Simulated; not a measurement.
**Ionisation potential and electron affinity of PtSSe/PtSSe (1T bilayer)**

Aim: where the band edges of PtSSe/PtSSe (1T bilayer) lie below the vacuum, level by level.

Calculated with an electronic-structure code; density functionals and G0W0, plane waves, PAW, Coulomb interaction cut off across the vacuum.

## 1. The starting structure

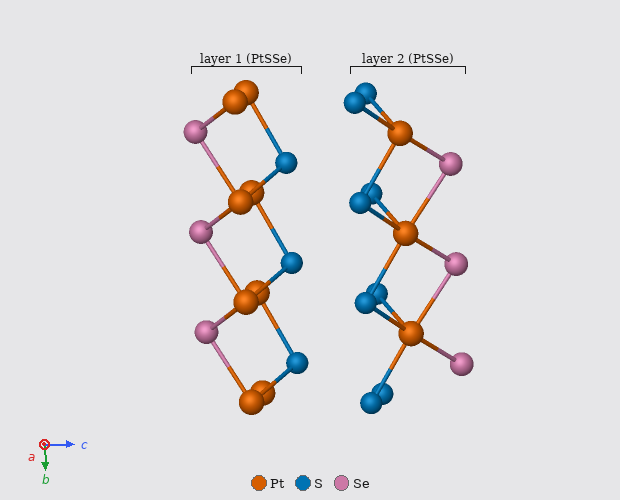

The cell as given, from the side, with the c axis across the page (platinum orange, sulfur blue, selenium pink). 1×3×1 cells are drawn. Bonds to atoms that aren't drawn are left out. Some periodic images of atoms are drawn too.

The cell holds 6 atoms: 2 Pt, 2 S and 2 Se. Its edges and angles: a = 3.594 Å, b = 3.594 Å, c = 38.100 Å, α = 90.0°, β = 90.0°, γ = 120.0°. Regions: layer 1 (PtSSe), 3 atoms (1 Pt, 1 S and 1 Se); layer 2 (PtSSe), 3 atoms (1 Pt, 1 S and 1 Se). Vacuum lies along c.

The structure was relaxed with PBEsol-D3(BJ). In the band run's own cell and settings the largest force is 0.11 eV/Å. The runs that relaxed it are not among those shown. Spin-orbit coupling is left out unless a step names it. The Coulomb interaction is cut off across the vacuum.

## 2. PBEsol, 6×6×1 mesh

The cheap functional maps the bands first; the places of the edges decide which points the dearer methods must see.

This step: DFT, PBEsol, plane waves, PAW; PAW set soft_1.

Input file input.yaml:

```yaml
crystal:
  lattice:
    - [3.5939179393, 0.0, 0.0]
    - [-1.7969589697, 3.1124242346, 0.0]
    - [0.0, 0.0, 38.1]
  atoms:
    - { symbol: Pt, position: [0.0, 0.0, 0.4376916655] }
    - { symbol: S, position: [0.3333333333, 0.6666666667, 0.469094015] }
    - { symbol: Se, position: [0.6666666667, 0.3333333333, 0.4024793066] }
    - { symbol: Pt, position: [0.6666666667, 0.3333333333, 0.5623057712] }
    - { symbol: S, position: [0.0, 0.0, 0.5311928772] }
    - { symbol: Se, position: [0.3333333333, 0.6666666667, 0.5975206934] }
  periodic: [true, true, false]
kpoints:
  mp_grid: { grid: [6, 6, 1] }
  band_path:
    path:
      - [0, 0, 0]
      - [0.5, 0, 0]
      - [0.3333333333333, 0.3333333333333, 0]
      - [0, 0, 0]
    npoints: 10
hamiltonian:
  xc: pbesol
  pseudopotentials: { kind: paw, paw: { folder: soft_1 }, xc_functional: pbe }
scf:
  occupations: { method: fermi_dirac, width: 0.02 }
  n_extra_bands: 6
output:
  eigenvalues: true
  forces: true
  stress: true
  write_density: true
  write_potential: true
  elf: true
  volumetric_format: npy
```

Command:

```bash
$ dft run input.yaml --threads 8 --pin off --max-ram 17510MiB --backend cpu --events-out ev --progress --plain --runs-dir out
```

Numbers of over 12 decimals in the logs are rounded to 6 here.

Log:

```text
scf.n_extra_bands = 6 over 40 filled bands (N_el = 80.0): the run solves 46 bands
Engine: dft, aarch64-unknown-linux-gnu
Pseudopotentials: kind: paw
Pseudopotential: Pt, paw, valence charge 18, recommended cutoff 420 eV (normal), soft_1/Pt.paw
Pseudopotential: S, paw, valence charge 6, recommended cutoff 420 eV (normal), soft_1/S.paw
Pseudopotential: Se, paw, valence charge 16, recommended cutoff 420 eV (normal), soft_1/Se.paw
Functional definition: PBEsol
  exchange = pbesol_x
  correlation = pbesol_c
Crystal: 6 atoms, lattice volume = 426.179 Å³
Basis set: ecut = 420 eV, 8191 PW (Γ), exchange–correlation on 50×50×512 points (8 copies of the dense FFT grid, shifted against one another)
Bands: 46, of which v1, the nominal top of the filled ones, is band 40 counted from 1 (39 counted from 0)
Symmetry: 6 space group operations
Space group: P3m1 (ITA 156), of the structure as read, at distance tolerance 7.5e-5 Å
k-points: 7 of 36 (time reversal used)
Non-local potential: Pt, projectors of the file, l = 0: 3, l = 1: 2, l = 2: 2, l = 3: 1
Non-local potential: S, projectors of the file, l = 0: 2, l = 1: 2, l = 2: 1
Non-local potential: Se, projectors of the file, l = 0: 2, l = 1: 2, l = 2: 3, l = 3: 1
PAW form: soft (Blöchl's): semilocal exchange-correlation on the pseudo side does not see the compensation charge
PAW frozen core: Pt, regenerated for the run's functional, and the local potential with it (the file was generated under x = pbe(κ = 0.804, μ = 0.219515), c = pbe(β = 0.066725))
PAW frozen core: S, regenerated for the run's functional, and the local potential with it (the file was generated under x = pbe(κ = 0.804, μ = 0.219515), c = pbe(β = 0.066725))
PAW frozen core: Se, regenerated for the run's functional, and the local potential with it (the file was generated under x = pbe(κ = 0.804, μ = 0.219515), c = pbe(β = 0.066725))
PAW one-centre angular grid: Pt, 590 points (default); XC on 64 Gauss nodes
PAW one-centre angular grid: S, 110 points (default); XC on 64 Gauss nodes
PAW one-centre angular grid: Se, 590 points (default); XC on 64 Gauss nodes
Initial density: superposition of atomic densities (neutral atoms: chi_scale 0, normalization atom)
Initial wavefunctions: pseudopotential atomic-orbital guess
Functional: x = pbesol(κ = 0.804, μ = 0.123457), c = pbesol(β = 0.046)
SCF iter   1: F=—  HF=-37393.373631 eV  |F-HF|=—  |Δ(HF+E_count)|=         —  Δρ=4.69e-2  dr2=1.08e1  ethr=3.10e-3  ⟨swp⟩=18.1  Hψ=2242  notcnv=0
preconditioner: auto → Resta (q_TF=auto, 2.064 Å⁻¹)  ε∞=3.0  [insulator: Δε(μ)=1.351 eV  Ē_g=8.474 eV  σ=0.020 eV  W_gap=1.00  n_scr=54 (ndim 8)  ℏωp=11.9 eV  f_vac=0.710  D(μ)=0.00/eV (n_scr^D=0)  ε∞_Penn≈3.0  vacuum switching on, ρ_ref=5.2e-3 e/Å³]
SCF iter   2: F=—  HF=-37391.944722 eV  |F-HF|=—  |Δ(HF+E_count)|=    1.43e0  Δρ=2.27e-2  dr2=3.92e0  ethr=3.10e-3  ⟨swp⟩=4.6  Hψ=1006  notcnv=0  defer=14
SCF iter   3: F=—  HF=-37391.257119 eV  |F-HF|=—  |Δ(HF+E_count)|=   6.88e-1  Δρ=1.00e-2  dr2=3.14e-1  ethr=3.10e-3  ⟨swp⟩=4.4  Hψ=702  notcnv=0  defer=11
SCF iter   4: F=—  HF=-37391.280084 eV  |F-HF|=—  |Δ(HF+E_count)|=   2.30e-2  Δρ=5.49e-3  dr2=9.71e-1  ethr=3.93e-4  ⟨swp⟩=4.9  Hψ=794  notcnv=0  defer=12  recentre
SCF iter   5: F=—  HF=-37391.220425 eV  |F-HF|=—  |Δ(HF+E_count)|=   5.97e-2  Δρ=1.41e-3  dr2=6.55e-2  ethr=3.93e-4  ⟨swp⟩=4.3  Hψ=487  notcnv=0  defer=12
SCF iter   6: F=—  HF=-37391.215525 eV  |F-HF|=—  |Δ(HF+E_count)|=   4.90e-3  Δρ=6.06e-4  dr2=3.08e-3  ethr=8.19e-5  ⟨swp⟩=3.9  Hψ=553  notcnv=0  defer=12
SCF iter   7: F=—  HF=-37391.216441 eV  |F-HF|=—  |Δ(HF+E_count)|=   9.17e-4  Δρ=4.35e-4  dr2=3.18e-3  ethr=3.85e-6  ⟨swp⟩=3.3  Hψ=745  notcnv=0  defer=12
SCF iter   8: F=—  HF=-37391.216177 eV  |F-HF|=—  |Δ(HF+E_count)|=   2.65e-4  Δρ=1.72e-4  dr2=3.56e-4  ethr=3.85e-6  ⟨swp⟩=2.1  Hψ=422  notcnv=0  defer=12
SCF iter   9: F=—  HF=-37391.216169 eV  |F-HF|=—  |Δ(HF+E_count)|=   7.85e-6  Δρ=6.41e-5  dr2=4.59e-5  ethr=4.44e-7  ⟨swp⟩=3.6  Hψ=674  notcnv=0  defer=12
SCF iter  10: F=—  HF=-37391.216439 eV  |F-HF|=—  |Δ(HF+E_count)|=   2.70e-4  Δρ=2.33e-5  dr2=3.01e-6  ethr=5.74e-8  ⟨swp⟩=3.1  Hψ=582  notcnv=0  defer=12
SCF iter  11: F=—  HF=-37391.216440 eV  |F-HF|=—  |Δ(HF+E_count)|=   1.21e-6  Δρ=9.74e-6  dr2=7.37e-7  ethr=3.76e-9  ⟨swp⟩=3.0  Hψ=657  notcnv=0  defer=12
SCF iter  12: F=—  HF=-37391.216440 eV  |F-HF|=—  |Δ(HF+E_count)|=   1.74e-7  Δρ=4.53e-6  dr2=6.67e-7  ethr=9.21e-10  ⟨swp⟩=3.6  Hψ=706  notcnv=0  defer=12
SCF iter  13: F=—  HF=-37391.216440 eV  |F-HF|=—  |Δ(HF+E_count)|=   3.81e-9  Δρ=2.77e-6  dr2=1.97e-7  ethr=8.33e-10  ⟨swp⟩=2.1  Hψ=392  notcnv=0  defer=12
SCF iter  14: F=-37391.216440 eV  HF=-37391.216440 eV  |F-HF|=1.46e-9  |Δ(HF+E_count)|=   3.94e-9  Δρ=9.26e-7  dr2=1.89e-8  ethr=1.25e-10  ⟨swp⟩=27.4  Hψ=3318  notcnv=0
SCF 1 converged in 14 iterations: F = -37391.216440 eV  dr2 = 1.89e-8
[...]
NSCF: frozen V_eff on 31 k-points
WARN: The output density's exchange-correlation potential varies sharply where the density is thin. Do not read a vacuum level from v_tot or v_xc, or from such a field of the output density. On a cell that repeats whose density bears no net charge and no dipole along the vacuum's axis use v_es (v_loc + v_h of the components); under efield.dipole_correction with no amplitude use v_es + v_field, which holds any externa [...]
SCF converged after 14 iterations
Free energy (F): -37391.216440 eV
Harris-Foulkes:  -37391.216440 eV  (|F-HF|=1.46e-9)
Internal energy: -37391.216440 eV  (E = F + TS)
E sigma→0 (E₀):  -37391.216440 eV
Fermi energy:    -4.591880 eV
--- Per-component energies (eV) ---
  E_band       = -2644.809842
  E_kinetic    = 1625.851425
  E_local      = -330838.838401  (includes V_loc(G=0)·N_el)
  E_nonlocal   = -221.986087
  E_hartree    = 164358.715879
  E_xc         = -807.506115
  E_vxc        = -888.096093  (∫ρ·V_xc dr)
  E_paw        = -24049.169651  (= ΣΔE_a)
  E_vpaw       = -1039.164696  (= ΣTr[D̂ρ^β])
  E_aug_tail   = 0.001516  (compensation charges beyond the density's cutoff)
  E_ewald      = 152539.000128
  E_core_change = 2.714865  (= ΣΔE_core)
  E_smearing   = -0.000000  (= −TS)
  E_closure    = -0.000000  (closes the sum)
  Σ components = -37391.216440   (vs F -37391.216440, Δ=0.00e0)
--- Forces (eV/Å), atoms counted from 1 ---
  atom   1  Pt    -0.00000000    -0.00000000    -0.11015405
  atom   2  S     -0.00000000    -0.00000000    -0.03781446
  atom   3  Se     0.00000000     0.00000000    -0.08558655
  atom   4  Pt    -0.00000000    -0.00000000     0.09220694
  atom   5  S     -0.00000000    -0.00000000     0.04359430
  atom   6  Se     0.00000000     0.00000000     0.09776384
  max |Σ_I F_I| component: 1.00e-5 eV/Å
--- 2D stress c σ (N/m, compression-positive) ---
        2.740068      -0.000000       0.000000
        0.000000       2.740068       0.000000
        0.000000       0.000000       0.000000
  P = ½ c Tr σ = 2.7401 N/m
--- Band table (eV; the first three rows and the last of 7) ---
  k-point 0: bands = [... 36 lower, -6.0054, -5.6914, -5.6914, -5.1537, -2.6805, -2.6805, -2.3329, -2.3329, ... 2 higher]
  k-point 1: bands = [... 36 lower, -6.0179, -5.9327, -5.6794, -4.9893, -3.8022, -3.5068, -3.0792, -2.6458, ... 2 higher]
  k-point 2: bands = [... 36 lower, -6.7512, -6.4175, -6.3517, -5.9691, -3.9061, -3.2684, -3.1753, -2.6571, ... 2 higher]
  k-point 6: bands = [... 36 lower, -6.7884, -6.7498, -6.4419, -6.2210, -4.2164, -3.9154, -3.5497, -2.9857, ... 2 higher]
```

The job ended after 7.8 s (8 threads of Arm Neoverse V1, shared host; peak memory 1.4 GiB; 59 s of CPU time).

This step gave:

```
filled bands                    : 40
gap                             : 0.4874 eV
valence top at                  : k = (0.067, 0.067, 0.000)
conduction bottom at            : k = (0.267, 0.267, 0.000)
least direct gap                : 1.182 eV
cell height                     : 38.1 Å
thickness between outer atoms   : 7.431 Å
ionisation potential (top face) : 4.831 eV
electron affinity (top face)    : 4.343 eV
```

The gap is indirect, with the least direct gap 0.69 eV higher.

Table of planar mean of the electrostatic potential energy by height above the sheet's middle:

```tsv
height above the sheet's middle (Å)	planar mean of the electrostatic potential energy (eV)
-10	-0.0689
-8	-0.0691
-6	-0.128
-4	-7.53
-2	-17.2
0	-1.36
2	-17.2
4	-7.41
6	0.00974
8	0.0686
10	0.0689
```

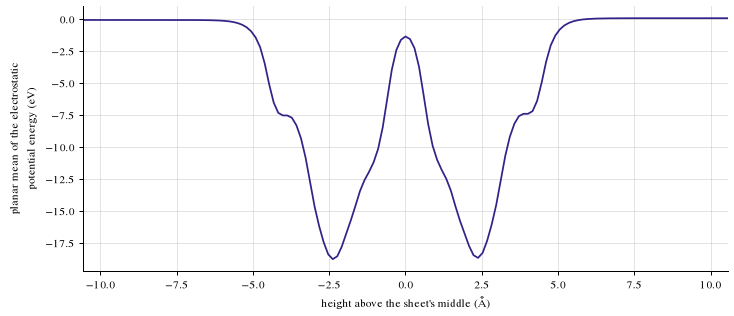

Planar mean of the electrostatic potential energy, plotted against height above the sheet's middle.

## 3. HSE06, 6×6×1 mesh

HSE06 mixes in a quarter of exact exchange at short range. Exchange couples all pairs of k points, which makes a full band path dear, so levels are read on the mesh and at chosen points.

This step: DFT, HSE06, plane waves, PAW; PAW set soft_1.

Input file input.yaml:

```yaml
crystal:
  lattice:
    - [3.5939179393, 0.0, 0.0]
    - [-1.7969589697, 3.1124242346, 0.0]
    - [0.0, 0.0, 38.1]
  atoms:
    - { symbol: Pt, position: [0.0, 0.0, 0.4376916655] }
    - { symbol: S, position: [0.3333333333, 0.6666666667, 0.469094015] }
    - { symbol: Se, position: [0.6666666667, 0.3333333333, 0.4024793066] }
    - { symbol: Pt, position: [0.6666666667, 0.3333333333, 0.5623057712] }
    - { symbol: S, position: [0.0, 0.0, 0.5311928772] }
    - { symbol: Se, position: [0.3333333333, 0.6666666667, 0.5975206934] }
  periodic: [true, true, false]
kpoints:
  mp_grid: { grid: [6, 6, 1] }
  band_path:
    path:
      - [0.0, 0.0, 0.0]
      - [0.5, 0.0, 0.0]
      - [0.3333333333, 0.3333333333, 0.0]
      - [0.0666666667, 0.0666666667, 0.0]
      - [0.2666666667, 0.2666666667, 0.0]
      - [0.1, 0.1, 0.0]
    npoints: 1
hamiltonian:
  xc: hse06
  pseudopotentials: { kind: paw, paw: { folder: soft_1 } }
scf:
  occupations: { method: fixed }
  n_extra_bands: 6
output:
  eigenvalues: true
```

Log:

```text
[...]
davidson cushion auto → on  (no smearing: the cushion is to keep the highest requested band from converging to the state above it; pin scf.eigensolver.cushion to override)
Crystal: 6 atoms, lattice volume = 426.179 Å³
Basis set: ecut = 420 eV, 8191 PW (Γ)
Bands: 46, of which v1, the nominal top of the filled ones, is band 40 counted from 1 (39 counted from 0)
[... 1 set-up line left out ...]
[...]
k-points: 7 of 36 (time reversal used)
[...]
iter 1 solved again at ethr=1.38e-2 eV; its pass at ethr=1.00e-1 eV (dr2=1.10e1 eV) is discarded
[...]
SCF iter  11: F=-37793.661458 eV  HF=-37793.661465 eV  |F-HF|=7.67e-6  |Δ(HF+E_count)|=   5.39e-5  Δρ=8.08e-5  dr2=1.72e-5  ethr=3.45e-7  ⟨swp⟩=3.0  Hψ=785  notcnv=0
SCF 1 stopped early in 11 iterations: F = -37793.661458 eV  dr2 = 1.72e-5
[...]
NSCF: frozen V_eff on 6 k-points
hybrid SCF converged: 2 outer / 13 inner (+11 warm-up), last move |dexx| = 5.13e-6 eV, tail = 2.24e-7 eV
Stability not checked: this state was not tested for a lower state beside it, because the functional holds exact exchange (a hybrid, or Hartree-Fock), whose exchange loop this test does not read (fock_operator; see scf.lower_state_search)
Free energy (F): -37802.071067 eV
Frozen-core exchange: fock
[...]
Internal energy: -37802.071067 eV  (E = F + TS)
E sigma→0 (E₀):  -37802.071067 eV
Fermi energy:    -5.405659 eV
[...]
--- Band table (eV; the first three rows and the last of 7) ---
  k-point 0: bands = [... 36 lower, -6.4589, -6.1129, -6.1129, -5.5151, -2.4141, -2.4141, -2.0187, -2.0187, ... 2 higher]
  k-point 1: bands = [... 36 lower, -6.5739, -6.5462, -6.1927, -5.4057, -3.6001, -3.2772, -2.8021, -2.3187, ... 2 higher]
  k-point 2: bands = [... 36 lower, -7.4712, -7.0835, -6.9893, -6.5536, -3.6610, -2.9873, -2.8885, -2.3068, ... 2 higher]
  k-point 6: bands = [... 36 lower, -7.7432, -7.6630, -7.2923, -7.0456, -3.9702, -3.6350, -3.2345, -2.6256, ... 2 higher]
  the weakly bound empty levels are not read free of the cell's end (exact_exchange)
```

Run time: 2.3 min. Hardware: 8 threads; peak memory 7.3 GiB; 17 min of CPU time.

Numbers from this step:

```
gap                             : 1.122 eV
valence top at                  : k = (0.067, 0.067, 0.000)
conduction bottom at            : k = (0.267, 0.267, 0.000)
least direct gap                : 1.806 eV
cell height                     : 38.1 Å
thickness between outer atoms   : 7.431 Å
ionisation potential (top face) : 5.258 eV
electron affinity (top face)    : 4.136 eV
exact-exchange fraction         : 0.25
```

The gap stands +0.63 eV against PBEsol.

## 4. G0W0@PBEsol, 294 bands, 6×6×1 mesh

Now the one-shot GW correction: screening in the RPA, then the self-energy of the levels asked for. This step takes PAW set soft_1 files.

This step: G0W0 on PBEsol, plane waves, PAW; PAW set soft_1.

Input file input.yaml:

```yaml
crystal:
  lattice:
    - [3.5939179393, 0.0, 0.0]
    - [-1.7969589697, 3.1124242346, 0.0]
    - [0.0, 0.0, 38.1]
  atoms:
    - { symbol: Pt, position: [0.0, 0.0, 0.4376916655] }
    - { symbol: S, position: [0.3333333333, 0.6666666667, 0.469094015] }
    - { symbol: Se, position: [0.6666666667, 0.3333333333, 0.4024793066] }
    - { symbol: Pt, position: [0.6666666667, 0.3333333333, 0.5623057712] }
    - { symbol: S, position: [0.0, 0.0, 0.5311928772] }
    - { symbol: Se, position: [0.3333333333, 0.6666666667, 0.5975206934] }
  periodic: [true, true, false]
kpoints:
  mp_grid: { grid: [6, 6, 1] }
hamiltonian:
  xc: pbesol
  pseudopotentials: { kind: paw, paw: { folder: soft_1 }, xc_functional: pbe }
scf:
  occupations: { method: fixed }
gw:
  n_empty_bands: 254
  ecut_chi: 41
  qp_bands: [v2, c2]
  qp_kpoints: band_edges
  screening: { model: contour_deformation }
```

Log:

```text
[...]
Crystal: 6 atoms, lattice volume = 426.179 Å³
Basis set: ecut = 420 eV, 8191 PW (Γ)
Bands: 48, of which v1, the nominal top of the filled ones, is band 40 counted from 1 (39 counted from 0)
[... 1 set-up line left out ...]
[...]
k-points: 7 of 36 (time reversal used)
[...]
1    42     -3.5069   -16.3259    -2.5109   -19.5970  0.7249    -2.7109    -2.7467  root
[...]
6    39     -6.4419   -24.6475     3.5013   -21.2451  0.7057    -6.3434    -6.3430  root
     6    40     -6.2211   -24.8842     3.5069   -21.4936  0.7063    -6.1052    -6.1047  root
     6    41     -4.2164   -16.5226    -2.7077   -19.9910  0.7274    -3.4141    -3.4557  root
     6    42     -3.9155   -16.0150    -2.7960   -19.5761  0.7239    -3.1137    -3.1503  root
[key lines of the parts left out:]
SCF converged after 13 iterations
Free energy (F): -37391.216405 eV
Fermi energy:    -4.989357 eV
```

Elapsed: 97 s, on 8 threads; peak memory 4.9 GiB.

This step gave:

- bands summed: 294
- plane waves in the screening matrix: 225
- G0W0 gap on the mesh: 1.291 eV
- k of the valence top: 0, 0.1667, 0
- k of the conduction bottom: 0.3333, 0.3333, 0
- starting gap on the mesh: 0.7730 eV
- least direct G0W0 gap on the computed points: 1.677 eV

The gap on the mesh goes from 0.77 eV to 1.29 eV, a correction of +0.52 eV. Between the two edge states, bare exchange in place of the xc potential would open the gap by 4.89 eV, and correlation takes back 4.38 eV. The start differs from the 0.49 eV found before because this mesh misses an edge.

## 5. G0W0@PBEsol, 668 bands, 6×6×1 mesh

Bands and screening cutoff are moved together, since each hides the error of the other.

input.yaml: that of step 4 with these lines changed.

```diff
@@ -20,5 +20,6 @@
   occupations: { method: fixed }
+  convergence: { dr2_threshold: 1.0e-10 }
 gw:
-  n_empty_bands: 254
-  ecut_chi: 41
+  n_empty_bands: 628
+  ecut_chi: 75.0
   qp_bands: [v2, c2]
```

Log:

```text
[...]
Crystal: 6 atoms, lattice volume = 426.179 Å³
Basis set: ecut = 420 eV, 8191 PW (Γ)
Bands: 48, of which v1, the nominal top of the filled ones, is band 40 counted from 1 (39 counted from 0)
[... 1 set-up line left out ...]
[...]
k-points: 7 of 36 (time reversal used)
[...]
1    42     -3.5066   -16.3259    -2.7737   -19.5970  0.7187    -2.9970    -3.0092  root
[...]
6    39     -6.4417   -24.6474     3.2357   -21.2450  0.7003    -6.6098    -6.6084  root
     6    40     -6.2208   -24.8843     3.2406   -21.4937  0.7000    -6.3717    -6.3708  root
     6    41     -4.2162   -16.5226    -2.9419   -19.9909  0.7221    -3.6776    -3.6898  root
     6    42     -3.9152   -16.0150    -3.0415   -19.5762  0.7183    -3.3833    -3.3956  root
[key lines of the parts left out:]
SCF converged after 17 iterations
Free energy (F): -37391.216405 eV
Fermi energy:    -4.989135 eV
```

Wall time 10 min (8 threads); peak memory 14 GiB.

Numbers from this step:

```yaml
bands_summed: 668
plane_waves_in_the_screening_matrix: 671
g0w0_gap_on_the_mesh: 1.368 eV
k_of_the_valence_top: 0, 0.1667, 0
k_of_the_conduction_bottom: 0.3333, 0.3333, 0
starting_gap_on_the_mesh: 0.7729 eV
least_direct_g0w0_gap_on_the_computed_points: 1.732 eV
```

Against the run with 6×6×1 mesh, 254 empty bands, screening to 41 eV, PAW set soft_1 files, the gap moves by +0.08 eV.

## 6. Edges on one scale

Energies in eV below the vacuum level of the top face. Times are wall times on 8 threads of Arm Neoverse V1, shared host, good to a factor of about two.

```tsv
level	mesh	ionisation potential	electron affinity	difference	time
PBEsol	6×6×1	4.83	4.34	0.49	7.8 s
HSE06	6×6×1	5.26	4.14	1.12	2.3 min
G0W0@PBEsol, 294 bands	6×6×1	4.82	3.52	1.29	97 s
G0W0@PBEsol, 668 bands	6×6×1	5.13	3.76	1.37	10 min
```

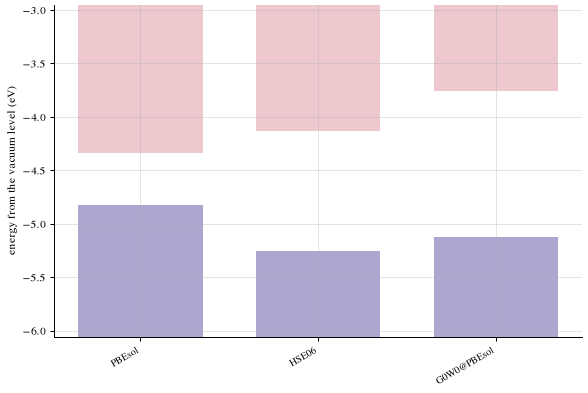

Valence (lower) and conduction (upper) bands against the vacuum level.

## 7. Outcome

```yaml
pbesol: IP 4.83 eV, EA 4.34 eV
hse06: IP 5.26 eV, EA 4.14 eV
g0w0_pbesol_668_bands_short_of_the_band_limit: IP 5.13 eV, EA 3.76 eV
estimated_g0w0_limit: IP 5.37 eV, EA 3.94 eV
known_limits: not at the basis limit; coarse mesh for a sheet; no spin polarisation; d states lean on the start; no spin-orbit coupling
```

In words: From 294 to 668 bands the ionisation potential grows by +0.31 eV while the gap changes by +0.08 eV. A line in one over the bands estimates limits of 5.37 eV and 3.94 eV. The sheet has a dipole: the vacuum levels of its two faces differ (by 0.14 eV in one of the runs), so the bottom face's values shift. The 6×6×1 mesh misses a band edge: over a band path and the mesh of a run apart the PBEsol gap is 0.49 eV, so the G0W0 gap over the zone may lie about 0.29 eV below its value on the mesh. Absolute G0W0 levels, the valence edge above all, usually converge more slowly with bands than the gap, and all values hold for this one mesh. The mesh in the plane is coarse for a sheet; gap and any exciton binding can still move on denser ones. The runs have no spin polarisation. For a closed low-spin shell that is the natural state; where a d or f shell is open it is a constraint, and the gap is then not the crystal's own. With d states at the gap, one-shot GW leans hard on its start. The many-body steps are scalar-relativistic: spin-orbit coupling is not in them.

[Paths, hosts, dates, memory and timing lines, banners, echoed tables and standing remarks are left out of the program output.]

[Logs are printed without paths, hosts, clocks, repeated set-up lines and the standing remarks that a program may print on its own settings, such as how far it seeks lower states.]

[Runs of the session that timed out or met a known fault of the program may be left out.]

[Cells called generated may have been cut or substituted from an entry of the Crystallography Open Database or the Materials Project.]

[Hosts, paths, dates, database ids (printed as entryN), source tags and the programs' standing remarks are cut or masked in the printed files.]
